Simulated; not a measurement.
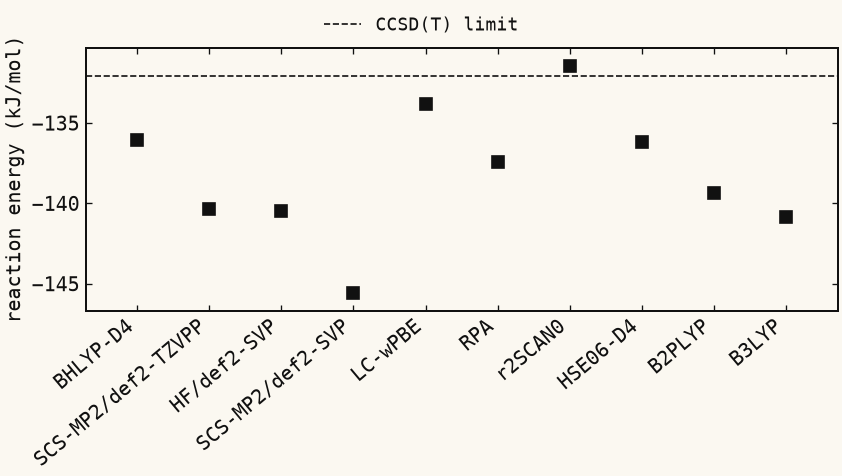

Electronic reaction energy of C₂H₇AlBF (CC(F)[BH][AlH2]) + CH₅N (CN) → CH₇AlBN (CN[BH][AlH2]) + C₂H₅F (CCF) (SMILES in brackets) at several levels (functionals in def2-TZVPP unless a basis is named), isolated molecules at PBE0-D4 triple-zeta geometries, minima by their frequencies, no zero-point or thermal terms. The line is frozen-core CCSD(T) at the basis limit (MP2 extrapolated from triple and quadruple zeta, plus CCSD(T) less MP2 in a smaller set). RPA and B2PLYP hold a correlation term that converges slowly with the basis, so part of the distance to the limit is basis error. No dispersion term is added to LC-wPBE, r2SCAN0, B2PLYP and B3LYP. The distance of SCS-MP2/def2-TZVPP, HF/def2-SVP and SCS-MP2/def2-SVP to the limit includes basis error. The limit lies 4.1 kJ/mol from CCSD(T)/def2-TZVPP, so the line itself is uncertain by a part of that.

**What range do the values span, the line included?**

From −145.6 kJ/mol (SCS-MP2/def2-SVP) to −131.5 kJ/mol (r2SCAN0).

**Give the values.**

| level | kJ/mol | less CCSD(T) limit |
| --- | --- | --- |
| BHLYP-D4 | −136.1 | −4.0 |
| SCS-MP2/def2-TZVPP | −140.3 | −8.2 |
| HF/def2-SVP | −140.5 | −8.4 |
| SCS-MP2/def2-SVP | −145.6 | −13.5 |
| LC-wPBE | −133.8 | −1.7 |
| RPA | −137.4 | −5.3 |
| r2SCAN0 | −131.5 | 0.6 |
| HSE06-D4 | −136.2 | −4.1 |
| B2PLYP | −139.4 | −7.3 |
| B3LYP | −140.9 | −8.8 |
| CCSD(T) limit | −132.1 | 0.0 |

Note: one conformer of each flexible molecule.
